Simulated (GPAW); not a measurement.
# Polarising N/Ta(100) with a field along the normal

The dipole of the cell at several fields, atoms fixed. What does the strongest field give, and what length does the slope stand for?

**Method.** GPAW 26.7.0, plane waves (500 eV), PAW setups, PBE, 10×10 mesh, a dipole layer in the vacuum; geometry relaxed without an applied field with GPAW. The cell's area is 10.96 Å², and e/ε0 = 180.95 V Å.

What came out, but for one run:

| field (V/Å) | dipole (e Å) |
| --- | --- |
| −0.2 | −0.1005 |
| −0.1 | −0.0374 |
| −0.05 | −0.0058 |
| 0.05 | 0.0574 |
| 0.1 | 0.0890 |
| 0.2 | 0.1524 |
| 0.3 | ? |

Q: What is the dipole at 0.3 V/Å?

**Working.** A line through the 6 points has the slope α = 0.632 e Å per V/Å and the intercept p₀ = 0.0259 e Å (r.m.s. residual 7.2e−05). At 0.3 V/Å it gives p = 0.0259 + 0.632 × 0.3 = 0.2155 e Å; the run gives 0.2160 e Å, so the response stays linear to 0.3 % of the induced part. Dividing by ε0 and the area: α/(ε0 A) = 0.632 × 180.95 / 10.96 = 10.44 Å, against 7.06 Å between the outer nuclei.

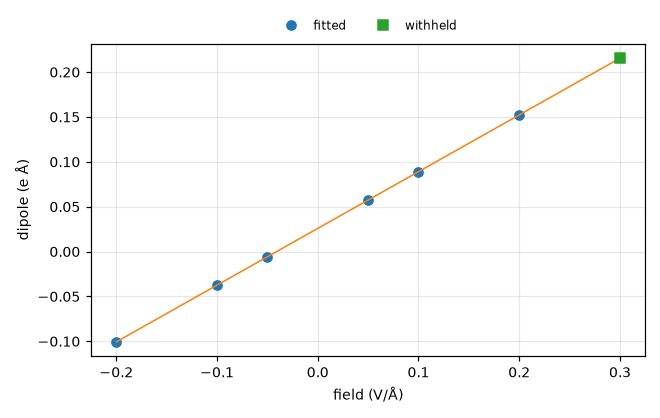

The line and the withheld run.

**Limits.** This is the electronic response alone; ions that move would add to it in polar layers. No run was spin-polarised, so magnetic states weren't tested. Spin-orbit coupling is left out, which matters for the heavier atoms here.

Wall times in the study that this comes from, which may hold more runs than are used here (GPAW, PBE, Ta5N, 6 atoms, k-mesh 10×10, cutoff 500 eV), all on 1 thread of Arm Neoverse V1, shared host:

| run | runs | wall time |
| --- | --- | --- |
| relaxation | 1 | 44 min |
| whole script | 8 | 4.7 to 11 min each |
